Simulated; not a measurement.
**MnW: magnetic states**

Aim, for MnW: find which magnetic order is lowest.

Method: DFT PBE, scalar-relativistic, plane waves, PAW.

## Step 1: The structure to begin with

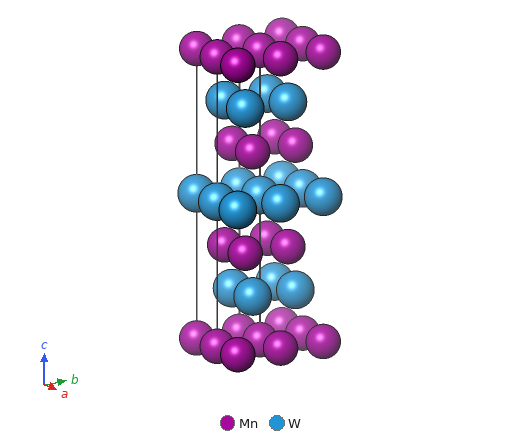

The starting structure, seen slightly off an axis (manganese purple, tungsten blue). 2×2×1 cells are drawn. Atoms on the faces are drawn again on the opposite ones. The cell drawn here is the conventional one.

Structure file:

```cif
data_structure
_symmetry_space_group_name_H-M 'R-3m:H'
_symmetry_Int_Tables_number 166
_cell_length_a 2.7892
_cell_length_b 2.7892
_cell_length_c 12.6288
_cell_angle_alpha 90.000
_cell_angle_beta 90.000
_cell_angle_gamma 120.000
_cell_volume 85.09
loop_
_atom_site_label
_atom_site_type_symbol
_atom_site_symmetry_multiplicity
_atom_site_Wyckoff_symbol
_atom_site_fract_x
_atom_site_fract_y
_atom_site_fract_z
_atom_site_occupancy
Mn1 Mn 3 a 0.00000 0.00000 0.00000 1
W1 W 3 b 0.33333 0.66667 0.16667 1
```

It is the result of an earlier relaxation at this level (volume 14.18 Å³/atom; gap on the mesh: none (metal), site moments up to 1.6 μB).

This is a hypothetical structure, made by putting the elements on a prototype's sites.

## Step 2: Relaxing from the start: no spin polarisation

input.yaml reads:

```yaml
crystal:
  lattice:
    - [1.7729836481, 1.7729836481, 3.745269389]
    - [1.7729836481, 3.745269389, 1.7729836481]
    - [3.745269389, 1.7729836481, 1.7729836481]
  atoms:
    - { symbol: Mn, position: [0.0, 0.0, 0.0] }
    - { symbol: W, position: [0.5, 0.5, 0.5] }
basis:
  ecutwfc: 420
kpoints:
  mp_grid: { grid: [18, 18, 18] }
hamiltonian:
  xc: pbe
scf:
  occupations: { method: gaussian, width: 0.1 }
  lower_state_search: "off"
output:
  forces: true
  stress: true
  eigenvalues: true
relax:
  adjacent_minimum: "off"
  f_tol: 0.01
  max_steps: 60
  cell: { stress_tol: 0.05 }
```

Command:

```sh
> dft run input.yaml --threads 1 --pin off --max-ram 2560MiB --backend cpu --events-out ev --progress --plain --runs-dir out
```

The log of the run:

```text
Warning: RAYON_NUM_THREADS=1 ignored (pool sized by the plan → 1); use --threads N
basis.fft_grid_basis auto: the FFT boxes are laid along the combinations [[1, 0, -1], [0, 1, -1], [0, 0, 1]] of the cell's own vectors, 2.789, 2.789 and 4.507 Å long. The dense box has 20×20×32 points. Along the cell's own vectors, as sized, it would have 32×32×32, 2.56 times as many. Of the 12 symmetry operations that the crystal satisfies within crystal.symmetry.tolerance (time reversal apart; of a slab, those that keep its plane) the dense box along the cell's own vectors carries 12, and the one as laid loses 8 of those. basis.fft_grid_basis: typed keeps the cell's own vectors: state it where this run's energies or levels are differenced outside the engine with another run's, or held beside a run that keeps those vectors.
Engine: dft, x86_64-unknown-linux-gnu
Pseudopotentials: kind: paw
Pseudopotential: Mn, paw, valence charge 15, recommended cutoff 420 eV (normal), Mn.paw
Pseudopotential: W, paw, valence charge 14, recommended cutoff 420 eV (normal), W.paw
Functional definition: PBE
  parameter kappa = 0.804
  parameter beta = 0.06672455060314922
  exchange = pbe_x(kappa = kappa, mu = beta*pi^2/3)
  correlation = pbe_c(beta = beta)
Crystal: 2 atoms, lattice volume = 28.362 Å³
Basis set: ecut = 420 eV, 549 PW (Γ), FFT grids on a1−a3, a2−a3, a3, exchange–correlation on 40×40×64 points (8 copies of the dense FFT grid, shifted against one another)
Bands: 19, of which v1, the nominal top of the filled ones, is band 15 counted from 1 (14 counted from 0)
Symmetry: 12 space group operations
Space group: R-3m (ITA 166), of the structure as read, at distance tolerance 3.0e-5 Å
k-points: 580 of 5832
Non-local potential: Mn, projectors of the file, l = 0: 3, l = 1: 2, l = 2: 3, l = 3: 1
Non-local potential: W, projectors of the file, l = 0: 3, l = 1: 2, l = 2: 2, l = 3: 1
PAW form: soft (Blöchl's): semilocal exchange-correlation on the pseudo side does not see the compensation charge
PAW one-centre angular grid: Mn, 590 points (default); XC on 64 Gauss nodes
PAW one-centre angular grid: W, 590 points (default); XC on 64 Gauss nodes
Initial density: superposition of atomic densities (neutral atoms: chi_scale 0, normalization atom), corrected by the library's trained network
Initial wavefunctions: pseudopotential atomic-orbital guess
Functional: x = pbe(κ = 0.804, μ = 0.2195149727645171), c = pbe(β = 0.06672455060314922)
SCF iter   1: F=—  HF=-14282.852697 eV  |F-HF|=—  |Δ(HF+E_count)|=         —  Δρ=6.19e-3  dr2=8.47e-3  ethr=1.77e-3  ⟨swp⟩=4.1  Hψ=42606  notcnv=0
preconditioner: auto → none  [metal: Δε(μ)=0.001 eV  Ē_g=4.537 eV  σ=0.100 eV  W_gap=0.00  n_scr=8 (ndim 8)  ℏωp=25.1 eV  f_vac=0.000  D(μ)=3.35/eV (n_scr^D=42)  sad-step TF]
SCF iter   2: F=—  HF=-14282.853306 eV  |F-HF|=—  |Δ(HF+E_count)|=   6.09e-4  Δρ=5.23e-3  dr2=1.00e-2  ethr=2.92e-5  ⟨swp⟩=1.2  Hψ=16193  notcnv=0
SCF iter   3: F=—  HF=-14282.852825 eV  |F-HF|=—  |Δ(HF+E_count)|=   4.82e-4  Δρ=2.66e-3  dr2=1.94e-3  ethr=2.92e-5  ⟨swp⟩=1.0  Hψ=10924  notcnv=0
SCF iter   4: F=—  HF=-14282.852772 eV  |F-HF|=—  |Δ(HF+E_count)|=   5.27e-5  Δρ=4.45e-4  dr2=4.47e-5  ethr=6.69e-6  ⟨swp⟩=1.0  Hψ=10940  notcnv=0
SCF iter   5: F=—  HF=-14282.852757 eV  |F-HF|=—  |Δ(HF+E_count)|=   1.45e-5  Δρ=1.04e-4  dr2=1.88e-6  ethr=1.54e-7  ⟨swp⟩=2.5  Hψ=17375  notcnv=0
SCF iter   6: F=-14282.852757 eV  HF=-14282.852757 eV  |F-HF|=2.00e-8  |Δ(HF+E_count)|=   7.03e-8  Δρ=2.04e-5  dr2=8.17e-8  ethr=3.45e-10  ⟨swp⟩=4.0  Hψ=48915  notcnv=0
the search or the solves at the SCF's close seem to have found levels that the self-consistency loop had missed (the run counts 1). By its estimate they hold under 1e-12 electrons; where the run keeps them, the occupations were computed again with them
SCF 1 converged in 6 iterations: F = -14282.852757 eV  dr2 = 8.17e-8
relax step   1: F+E_penalty+E_count = -14282.85275743 eV  Δ(F+E_penalty+E_count) = +0.000e0 eV  max|allowed force component| = 2.230e-28 eV/Å  Δτ_max = 0.0000 Å  P = -5.364 GPa  Ω = 28.362 Å³  (6 SCF iters, dr2 threshold 1.00e-7 eV, accepted)
Crystal: 2 atoms, lattice volume = 27.223 Å³
Basis set: ecut = 420 eV, 535 PW (Γ), FFT grids on a1−a3, a2−a3, a3, exchange–correlation on 40×40×64 points (8 copies of the dense FFT grid, shifted against one another)
Initial density: handed on by an earlier stage of this run
Initial wavefunctions: those handed on with the density
iter 1 solved again at ethr=6.80e-5 eV; its pass at ethr=3.10e-3 eV (dr2=1.97e-2 eV) is discarded
SCF iter   1: F=—  HF=-14282.855404 eV  |F-HF|=—  |Δ(HF+E_count)|=         —  Δρ=5.55e-3  dr2=1.98e-2  ethr=6.80e-5  ⟨swp⟩=1.0  Hψ=60297  notcnv=0
preconditioner: auto → none  [metal: Δε(μ)=0.001 eV  Ē_g=4.770 eV  σ=0.100 eV  W_gap=0.01  n_scr=8 (ndim 8)  ℏωp=25.7 eV  f_vac=0.000  D(μ)=3.18/eV (n_scr^D=42)]
SCF iter   2: F=—  HF=-14282.853958 eV  |F-HF|=—  |Δ(HF+E_count)|=   1.45e-3  Δρ=3.60e-3  dr2=4.97e-3  ethr=6.80e-5  ⟨swp⟩=1.0  Hψ=11020  notcnv=0
SCF iter   3: F=—  HF=-14282.853703 eV  |F-HF|=—  |Δ(HF+E_count)|=   2.54e-4  Δρ=6.74e-4  dr2=2.82e-4  ethr=1.71e-5  ⟨swp⟩=1.0  Hψ=11029  notcnv=0
SCF iter   4: F=—  HF=-14282.853676 eV  |F-HF|=—  |Δ(HF+E_count)|=   2.70e-5  Δρ=2.07e-4  dr2=6.36e-6  ethr=9.73e-7  ⟨swp⟩=2.2  Hψ=13391  notcnv=0
SCF iter   5: F=—  HF=-14282.853672 eV  |F-HF|=—  |Δ(HF+E_count)|=   4.66e-6  Δρ=4.45e-5  dr2=1.80e-7  ethr=2.19e-8  ⟨swp⟩=2.1  Hψ=14167  notcnv=0
SCF iter   6: F=-14282.853672 eV  HF=-14282.853672 eV  |F-HF|=1.23e-9  |Δ(HF+E_count)|=   3.21e-8  Δρ=3.65e-6  dr2=1.75e-9  ethr=6.19e-10  ⟨swp⟩=3.0  Hψ=42473  notcnv=0
SCF 2 converged in 6 iterations: F = -14282.853672 eV  dr2 = 1.75e-9
relax step   2: F+E_penalty+E_count = -14282.85367170 eV  Δ(F+E_penalty+E_count) = -9.143e-4 eV  max|allowed force component| = 7.152e-29 eV/Å  Δτ_max = 0.0000 Å  P = +5.587 GPa  Ω = 27.223 Å³  energy of the carried Pulay correction = +4.208e-4 eV  (6 SCF iters, dr2 threshold 2.00e-7 eV, accepted)
Crystal: 2 atoms, lattice volume = 27.796 Å³
Basis set: ecut = 420 eV, 541 PW (Γ), FFT grids on a1−a3, a2−a3, a3, exchange–correlation on 40×40×64 points (8 copies of the dense FFT grid, shifted against one another)
iter 1 solved again at ethr=1.66e-5 eV; its pass at ethr=3.10e-3 eV (dr2=4.81e-3 eV) is discarded
SCF iter   1: F=—  HF=-14282.863775 eV  |F-HF|=—  |Δ(HF+E_count)|=         —  Δρ=2.60e-3  dr2=4.25e-3  ethr=1.66e-5  ⟨swp⟩=1.1  Hψ=56425  notcnv=0
preconditioner: auto → none  [metal: Δε(μ)=0.001 eV  Ē_g=4.645 eV  σ=0.100 eV  W_gap=0.01  n_scr=8 (ndim 8)  ℏωp=25.4 eV  f_vac=0.000  D(μ)=3.23/eV (n_scr^D=42)]
SCF iter   2: F=—  HF=-14282.863454 eV  |F-HF|=—  |Δ(HF+E_count)|=   3.21e-4  Δρ=1.68e-3  dr2=1.05e-3  ethr=1.47e-5  ⟨swp⟩=1.0  Hψ=11020  notcnv=0
SCF iter   3: F=—  HF=-14282.863403 eV  |F-HF|=—  |Δ(HF+E_count)|=   5.14e-5  Δρ=3.25e-4  dr2=6.39e-5  ethr=3.61e-6  ⟨swp⟩=1.0  Hψ=11027  notcnv=0
SCF iter   4: F=—  HF=-14282.863391 eV  |F-HF|=—  |Δ(HF+E_count)|=   1.16e-5  Δρ=9.94e-5  dr2=1.61e-6  ethr=2.20e-7  ⟨swp⟩=2.3  Hψ=13894  notcnv=0
iter 5 did not close the SCF: its close was put off for the readings that it lacked (scf_convergence_deferred on its scf_iter line)
SCF iter   5: F=-14282.863391 eV  HF=-14282.863391 eV  |F-HF|=4.76e-9  |Δ(HF+E_count)|=   3.84e-8  Δρ=2.13e-5  dr2=4.02e-8  ethr=5.56e-9  ⟨swp⟩=2.2  Hψ=14481  notcnv=0
SCF iter   6: F=-14282.863391 eV  HF=-14282.863391 eV  |F-HF|=4.18e-10  |Δ(HF+E_count)|=   2.51e-9  Δρ=2.26e-6  dr2=5.45e-10  ethr=1.39e-10  ⟨swp⟩=2.3  Hψ=37307  notcnv=0
the search or the solves at the SCF's close seem to have found levels that the self-consistency loop had missed (the run counts 2). By its estimate they hold under 1e-12 electrons; where the run keeps them, the occupations were computed again with them
SCF 3 converged in 6 iterations: F = -14282.863391 eV  dr2 = 5.45e-10
relax step   3: F+E_penalty+E_count = -14282.86339135 eV  Δ(F+E_penalty+E_count) = -9.720e-3 eV  max|allowed force component| = 1.578e-28 eV/Å  Δτ_max = 0.0000 Å  P = -0.185 GPa  Ω = 27.796 Å³  energy of the carried Pulay correction = +2.070e-4 eV  (6 SCF iters, dr2 threshold 2.00e-7 eV, accepted)
Crystal: 2 atoms, lattice volume = 27.792 Å³
iter 1 solved again at ethr=3.24e-7 eV; its pass at ethr=3.10e-3 eV (dr2=9.41e-5 eV) is discarded
SCF iter   1: F=—  HF=-14282.863769 eV  |F-HF|=—  |Δ(HF+E_count)|=         —  Δρ=6.65e-4  dr2=1.00e-4  ethr=3.24e-7  ⟨swp⟩=2.0  Hψ=55437  notcnv=0
preconditioner: auto → none  [metal: Δε(μ)=0.004 eV  Ē_g=4.650 eV  σ=0.100 eV  W_gap=0.02  n_scr=8 (ndim 8)  ℏωp=25.4 eV  f_vac=0.000  D(μ)=3.17/eV (n_scr^D=42)]
SCF iter   2: F=—  HF=-14282.863755 eV  |F-HF|=—  |Δ(HF+E_count)|=   1.31e-5  Δρ=3.25e-4  dr2=2.31e-5  ethr=3.24e-7  ⟨swp⟩=1.0  Hψ=11020  notcnv=0
SCF iter   3: F=—  HF=-14282.863754 eV  |F-HF|=—  |Δ(HF+E_count)|=   1.81e-6  Δρ=3.89e-5  dr2=2.82e-7  ethr=7.96e-8  ⟨swp⟩=1.0  Hψ=11020  notcnv=0
iter 4 did not close the SCF: its close was put off for the readings that it lacked (scf_convergence_deferred on its scf_iter line)
SCF iter   4: F=-14282.863753 eV  HF=-14282.863754 eV  |F-HF|=3.97e-8  |Δ(HF+E_count)|=   8.40e-8  Δρ=1.51e-5  dr2=4.90e-8  ethr=9.72e-10  ⟨swp⟩=2.0  Hψ=19432  notcnv=0
iter 5 did not close the SCF: its close was put off for the readings that it lacked (scf_convergence_deferred on its scf_iter line)
SCF iter   5: F=-14282.863754 eV  HF=-14282.863754 eV  |F-HF|=1.21e-9  |Δ(HF+E_count)|=   2.45e-9  Δρ=3.26e-6  dr2=1.74e-9  ethr=1.69e-10  ⟨swp⟩=2.1  Hψ=13753  notcnv=0
SCF iter   6: F=-14282.863754 eV  HF=-14282.863754 eV  |F-HF|=7.64e-11  |Δ(HF+E_count)|=  4.00e-10  Δρ=1.16e-6  dr2=1.51e-10  ethr=5.99e-12  ⟨swp⟩=1.9  Hψ=29906  notcnv=0
SCF 4 converged in 6 iterations: F = -14282.863754 eV  dr2 = 1.51e-10
relax step   4: F+E_penalty+E_count = -14282.86375353 eV  Δ(F+E_penalty+E_count) = -3.622e-4 eV  max|allowed force component| = 9.361e-29 eV/Å  Δτ_max = 0.0000 Å  P = -0.110 GPa  Ω = 27.792 Å³  energy of the carried Pulay correction = +2.090e-4 eV  (6 SCF iters, dr2 threshold 2.00e-7 eV, accepted)
Basis set: ecut = 420 eV, 547 PW (Γ), FFT grids on a1−a3, a2−a3, a3, exchange–correlation on 40×40×64 points (8 copies of the dense FFT grid, shifted against one another)
iter 1 solved again at ethr=7.42e-6 eV; its pass at ethr=3.10e-3 eV (dr2=2.15e-3 eV) is discarded
SCF iter   1: F=—  HF=-14282.864739 eV  |F-HF|=—  |Δ(HF+E_count)|=         —  Δρ=3.09e-3  dr2=2.10e-3  ethr=7.42e-6  ⟨swp⟩=2.0  Hψ=58101  notcnv=0
preconditioner: auto → none  [metal: Δε(μ)=0.005 eV  Ē_g=4.650 eV  σ=0.100 eV  W_gap=0.03  n_scr=8 (ndim 8)  ℏωp=25.4 eV  f_vac=0.000  D(μ)=3.11/eV (n_scr^D=34)]
SCF iter   2: F=—  HF=-14282.864565 eV  |F-HF|=—  |Δ(HF+E_count)|=   1.75e-4  Δρ=1.49e-3  dr2=4.92e-4  ethr=7.23e-6  ⟨swp⟩=1.0  Hψ=11020  notcnv=0
SCF iter   3: F=—  HF=-14282.864524 eV  |F-HF|=—  |Δ(HF+E_count)|=   4.07e-5  Δρ=8.96e-5  dr2=1.85e-6  ethr=1.70e-6  ⟨swp⟩=1.0  Hψ=11020  notcnv=0
SCF iter   4: F=—  HF=-14282.864518 eV  |F-HF|=—  |Δ(HF+E_count)|=   6.32e-6  Δρ=4.02e-5  dr2=2.53e-7  ethr=6.39e-9  ⟨swp⟩=2.0  Hψ=18958  notcnv=0
iter 5 did not close the SCF: its close was put off for the readings that it lacked (scf_convergence_deferred on its scf_iter line)
SCF iter   5: F=-14282.864518 eV  HF=-14282.864518 eV  |F-HF|=2.87e-9  |Δ(HF+E_count)|=   3.57e-8  Δρ=6.56e-6  dr2=5.48e-9  ethr=8.72e-10  ⟨swp⟩=2.2  Hψ=15204  notcnv=0
SCF iter   6: F=-14282.864518 eV  HF=-14282.864518 eV  |F-HF|=5.24e-10  |Δ(HF+E_count)|=  4.07e-10  Δρ=2.28e-6  dr2=7.57e-10  ethr=1.89e-11  ⟨swp⟩=1.9  Hψ=35504  notcnv=0
SCF 5 converged in 6 iterations: F = -14282.864518 eV  dr2 = 7.57e-10
relax step   5: F+E_penalty+E_count = -14282.86451758 eV  Δ(F+E_penalty+E_count) = -7.641e-4 eV  max|allowed force component| = 5.890e-29 eV/Å  Δτ_max = 0.0000 Å  P = +0.008 GPa  Ω = 27.796 Å³  energy of the carried Pulay correction = +2.083e-4 eV  (6 SCF iters, dr2 threshold 2.00e-7 eV, accepted)
Basis set: ecut = 420 eV, 547 PW (Γ), FFT grids on a1−a3, a2−a3, a3, exchange–correlation on 40×40×60 points (8 copies of the dense FFT grid, shifted against one another)
Initial wavefunctions: pseudopotential atomic-orbital guess (no wavefunctions were taken with the density)
iter 1 solved again at ethr=3.03e-8 eV; its pass at ethr=3.10e-3 eV (dr2=8.79e-6 eV) is discarded
SCF iter   1: F=—  HF=-14282.864308 eV  |F-HF|=—  |Δ(HF+E_count)|=         —  Δρ=5.78e-5  dr2=1.24e-7  ethr=3.03e-8  ⟨swp⟩=3.0  Hψ=77589  notcnv=0
preconditioner: auto → none  [metal: Δε(μ)=0.005 eV  Ē_g=4.649 eV  σ=0.100 eV  W_gap=0.03  n_scr=8 (ndim 8)  ℏωp=25.4 eV  f_vac=0.000  D(μ)=3.10/eV (n_scr^D=34)]
SCF iter   2: F=—  HF=-14282.864311 eV  |F-HF|=—  |Δ(HF+E_count)|=   3.24e-6  Δρ=2.84e-5  dr2=3.07e-8  ethr=4.26e-10  ⟨swp⟩=2.6  Hψ=18581  notcnv=0
SCF iter   3: F=—  HF=-14282.864311 eV  |F-HF|=—  |Δ(HF+E_count)|=   2.13e-8  Δρ=4.90e-6  dr2=4.14e-9  ethr=1.06e-10  ⟨swp⟩=2.3  Hψ=16989  notcnv=0
SCF iter   4: F=—  HF=-14282.864311 eV  |F-HF|=—  |Δ(HF+E_count)|=  9.42e-10  Δρ=1.18e-6  dr2=1.12e-10  ethr=1.43e-11  ⟨swp⟩=2.8  Hψ=19661  notcnv=0
SCF iter   5: F=—  HF=-14282.864311 eV  |F-HF|=—  |Δ(HF+E_count)|=  6.91e-11  Δρ=3.74e-7  dr2=2.13e-11  ethr=1.00e-12  ⟨swp⟩=1.0  Hψ=11020  notcnv=0
SCF iter   6: F=-14282.864311 eV  HF=-14282.864311 eV  |F-HF|=7.28e-12  |Δ(HF+E_count)|=    0.00e0  Δρ=5.21e-8  dr2=8.03e-13  ethr=1.00e-12  ⟨swp⟩=5.7  Hψ=48290  notcnv=0
SCF 6 converged in 6 iterations: F = -14282.864311 eV  dr2 = 8.03e-13
relax step   6: F+E_penalty+E_count = -14282.86431111 eV  Δ(F+E_penalty+E_count) = +2.065e-4 eV  max|allowed force component| = 7.152e-29 eV/Å  Δτ_max = 0.0000 Å  P = +0.009 GPa  Ω = 27.796 Å³  stress off target by 4.80e-2 GPa  SCF on the basis re-selected at this cell (its energy is not comparable with the rows above)  (6 SCF iters)
basis re-selected at this cell: Δ(F+E_penalty+E_count) = +2.065e-4 eV, ΔP = +0.001 GPa vs the last step (what re-selecting the basis moved, of the pressure what is left beyond the Pulay correction that the steps carried, after the strain that the cell walked since its last selection, with what the two solves' SCF thresholds leave and, on support functions, any second-order correction that the steps lacked; it is no measure of the basis error at this ecutwfc). The dense FFT grid was sized anew with the basis: this SCF ran on 20×20×30 points, the steps before it on 20×20×32, so part of this shift can come from that change (see relax.cell in the input reference). This SCF's stress stands 4.80e-2 GPa from its target on what of the cell is left free (relax.cell.stress_tol is 5.00e-2 GPa) and its largest allowed force component is 7.15e-29 eV/Å (relax.f_tol is 1.00e-2 eV/Å): within both
SCF converged after 6 iterations
Free energy (F): -14282.864311 eV
Harris-Foulkes:  -14282.864311 eV  (|F-HF|=7.28e-12)
Internal energy: -14282.848790 eV  (E = F + TS)
E sigma→0 (E₀):  -14282.856550 eV
Entropy (-TS):   -0.015522 eV (-7.761 meV/atom)
Fermi energy:    20.428036 eV
--- Per-component energies (eV) ---
  E_band       = -260.258076
  E_kinetic    = 757.386100
  E_local      = -2354.340062  (includes V_loc(G=0)·N_el)
  E_nonlocal   = 238.580130
  E_hartree    = 951.741428
  E_xc         = -381.791100
  E_vxc        = -385.925681  (∫ρ·V_xc dr)
  E_paw        = -9859.772265  (= ΣΔE_a)
  E_vpaw       = -419.441392  (= ΣTr[D̂ρ^β])
  E_aug_tail   = -0.000057  (compensation charges beyond the density's cutoff)
  E_ewald      = -3634.652964
  E_smearing   = -0.015522  (= −TS)
  E_closure    = 0.000000  (closes the sum)
  Σ components = -14282.864311   (vs F -14282.864311, Δ=0.00e0)
--- Forces (eV/Å), atoms counted from 1 ---
  atom   1  Mn    -0.00000000     0.00000000     0.00000000
  atom   2  W     -0.00000000    -0.00000000    -0.00000000
  max |Σ_I F_I| component: 7.15e-29 eV/Å
--- Stress (GPa, compression-positive) ---
        0.009287       0.019359       0.019359
        0.019359       0.009287       0.019359
        0.019359       0.019359       0.009287
  P = ⅓ Tr σ = 0.0093 GPa (0.093 kbar)
--- Band table (eV; the first three rows and the last of 580) ---
  k-point 0: bands = ["-58.6460", "-53.2534", "-27.3786", "-27.3253", "-27.3253", "-17.5687", "-16.9672", "-16.9672", "11.6659", "15.4440", "18.9234", "18.9234", "19.1648", "19.1648", "20.3264", "21.7208", "21.7208", "22.0407", "24.5241"]
  k-point 1: bands = ["-58.6453", "-53.2505", "-27.3774", "-27.3308", "-27.3266", "-17.5649", "-17.0024", "-16.9752", "11.7894", "15.5372", "18.8462", "18.9863", "19.0924", "19.2114", "20.3494", "21.5396", "21.7663", "21.8124", "24.4527"]
  k-point 2: bands = ["-58.6432", "-53.2424", "-27.3738", "-27.3465", "-27.3305", "-17.5542", "-17.1031", "-16.9983", "12.1486", "15.8069", "18.6134", "18.9068", "19.1427", "19.3650", "20.4028", "20.9788", "21.5338", "21.9149", "24.2495"]
  k-point 579: bands = ["-58.6453", "-53.2550", "-27.3614", "-27.3252", "-27.3252", "-17.6149", "-16.9693", "-16.9693", "13.2799", "15.3143", "19.2634", "19.2756", "19.6722", "19.6722", "20.0522", "20.0522", "20.5343", "20.5343", "23.2561"]
--- Relaxed structure (5 steps of the walk, 5 accepted, 1 SCFs on fresh bases) ---
  F+E_penalty+E_count = -14282.86431111 eV   max|allowed force component| = 7.152e-29 eV/Å   (the final SCF, on the basis selected at the relaxed cell)
  cell:  # Å, volume = 27.7963 Å³
    - [1.7251939077639167, 1.7251939077639167, 3.6972210168835034]
    - [1.7251939077639167, 3.6972210168835034, 1.7251939077639167]
    - [3.6972210168835034, 1.7251939077639167, 1.7251939077639167]
  atoms:
    - { symbol: Mn, position: [-5.776273105348656e-34, -4.0470607136241995e-34, 1.4506371065819375e-33] }
    - { symbol: W, position: [0.4999999999999999, 0.5000000000000001, 0.5000000000000001] }
```

Run time: 3.6 min. Hardware: 1 thread of Intel Xeon at 2.50GHz (Skylake/Cascade Lake), shared host; peak memory 0.61 GiB.

Relaxation path:

| step | energy from step 1 (eV/cell) | largest force component (eV/Å) | pressure (GPa) | volume (Å³) |
| --- | --- | --- | --- | --- |
| 1 | 0.0000 | 0.0000 | -5.36 | 28.36 |
| 2 | -0.0009 | 0.0000 | 5.59 | 27.22 |
| 3 | -0.0106 | 0.0000 | -0.18 | 27.80 |
| 4 | -0.0110 | 0.0000 | -0.11 | 27.79 |
| 5 | -0.0118 | 0.0000 | 0.01 | 27.80 |
| 6 | -0.0116 | 0.0000 | 0.01 | 27.80 |

Step 1 is the start. Step 6 repeats the geometry before it on a plane-wave basis chosen anew for that cell, so its energy need not be comparable with the rows above.

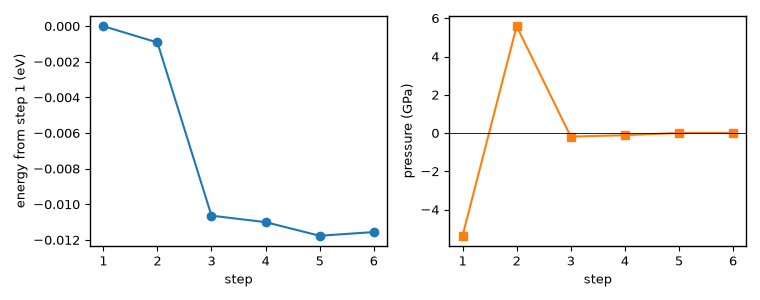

Energy and pressure along the relaxation.

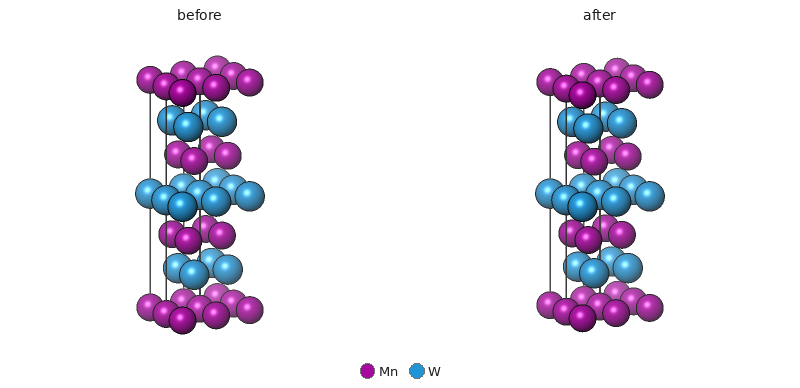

The structure before (left) and after (right) the relaxation, drawn at the same scale. The change is too small to see at this scale.

Lengths and angles in the start's conventional setting:

|  | before | after | change |
| --- | --- | --- | --- |
| a (Å) | 2.789 | 2.789 | 0.0 % |
| b (Å) | 2.789 | 2.789 | 0.0 % |
| c (Å) | 12.629 | 12.380 | -2.0 % |
| volume (Å³/atom) | 14.18 | 13.90 | -2.0 % |
| shortest distance (Å) | 2.650 | 2.617 | -1.2 % |
| space group (0.01 Å) | R-3m | R-3m | same |

Forces and stress were held to the start's 12 operations: a distortion of lower symmetry was not tested.

This run gives -7141.4283 eV/atom at zero smearing, volume 13.90 Å³/atom and no gap on the mesh.

[end of part 1 of 3]
